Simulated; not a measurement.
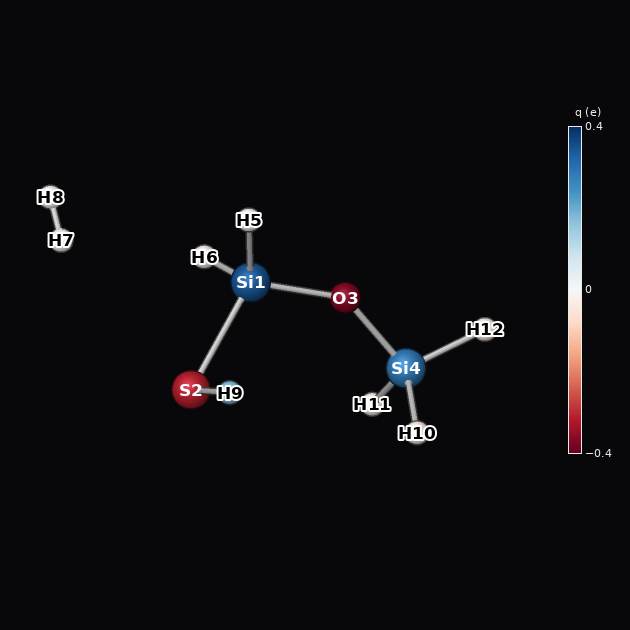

Atoms are coloured by their Mulliken charges. The geometry was computed by an optimisation with PBE0-D4/def2-TZVP. No frequency run is at hand to confirm it as a minimum. Properties computed with RKS PBE0-D4/def2-TZVP.

List the Mulliken charges.

| atom | value (e) |
| --- | --- |
| Si1 | 0.34 |
| S2 | −0.31 |
| O3 | −0.37 |
| Si4 | 0.28 |
| H5 | −0.01 |
| H6 | −0.02 |
| H7 | 0.01 |
| H8 | −0.01 |
| H9 | 0.17 |
| H10 | −0.03 |
| H11 | −0.03 |
| H12 | −0.03 |

Mulliken values depend strongly on the basis set and can even reverse the polarity of a bond.

Timing: a run of the PBE0-D4/def2-TZVP calculation behind this (12 atoms in its input) took 81 s on 4 threads of Arm Neoverse V2. The host was shared, so the time is rough. The program was a development build.
